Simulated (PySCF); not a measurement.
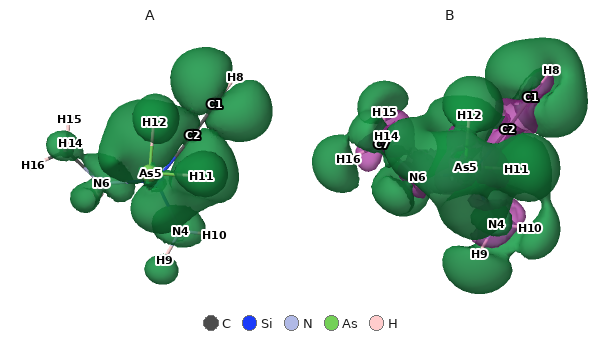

*C$_{3}$H$_{9}$AsN$_{2}$Si, SMILES `C#C[Si](N)([AsH2])NC`. The Fukui function f⁺ from two separate SCF calculations and the density of the LUMO, at ±0.006 e/Å³ (green positive, purple negative).*

PySCF calculation, LDA (SVWN)/cc-pVDZ, gas phase; geometry: GFN2-xTB. No frequency check shows the geometry to be a minimum. GFN2-xTB bond lengths at metals and heavier atoms can be off by up to 0.1 Å and shapes distorted, which carries into these values.

### Which panel is which, and how good is the frozen-orbital picture?

B is f⁺ (it has negative regions), A the LUMO density. The LUMO lies on C1 (22 %), Si3 (20 %) and C2 (18 %); f⁺ (Hirshfeld-condensed) is largest on As5 (0.17), C1 (0.13) and Si3 (0.10); the vertical electron affinity is −1.52 eV (the stability of the anion's solution wasn't checked; negative, but this basis has no diffuse functions, so it doesn't show that the anion is unbound). Relaxation shifts 35 % of the electron between atoms. The orbital energy is −0.82 eV.

The PySCF run took 9.7 min on 1 thread of Intel(R) Xeon(R) Processor @ 2.50GHz (Skylake/Cascade Lake), with other jobs on the host, peak memory 0.37 GiB.
